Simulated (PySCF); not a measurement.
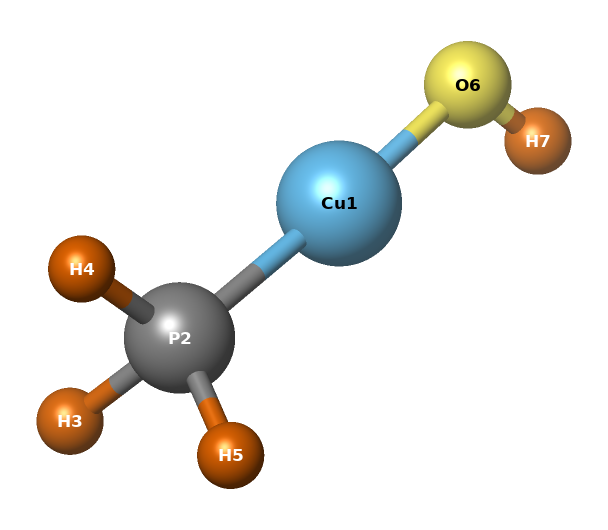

The species is neutral and a spin singlet. The geometry was computed by an optimisation with PBE0-D3(BJ)/def2-SVP. No frequency run is at hand to confirm it as a minimum. Method: PBE/pcJ-1 (pcSseg-1 on Cu) indirect spin-spin coupling, non-relativistic, gas phase (PySCF 2.14.0). Isotopes: 1H, 17O, 31P.

Give the spin–spin coupling constants of these pairs, with the number of bonds between them: P2/H3, P2/H4, P2/H5, O6/H7, P2/O6, H3/H5, H3/H4, H4/H5, P2/H7, H3/O6, H5/O6.

```json
{"pair": "P2, H3", "bonds apart": "1", "J (Hz)": "279.5"}
{"pair": "P2, H4", "bonds apart": "1", "J (Hz)": "268.2"}
{"pair": "P2, H5", "bonds apart": "1", "J (Hz)": "280.2"}
{"pair": "O6, H7", "bonds apart": "1", "J (Hz)": "−55.0"}
{"pair": "P2, O6", "bonds apart": "2", "J (Hz)": "−2.6"}
{"pair": "H3, H5", "bonds apart": "2", "J (Hz)": "−8.9"}
{"pair": "H3, H4", "bonds apart": "2", "J (Hz)": "−9.4"}
{"pair": "H4, H5", "bonds apart": "2", "J (Hz)": "−9.7"}
{"pair": "P2, H7", "bonds apart": "3", "J (Hz)": "−4.5"}
{"pair": "H3, O6", "bonds apart": "3", "J (Hz)": "−1.3"}
{"pair": "H5, O6", "bonds apart": "3", "J (Hz)": "−1.7"}
```

Timing: the PBE/pcJ-1 Cu:pcSseg-1 indirect spin-spin coupling run behind this (7 atoms in its input) needed 15 s on one thread (processor not recorded).
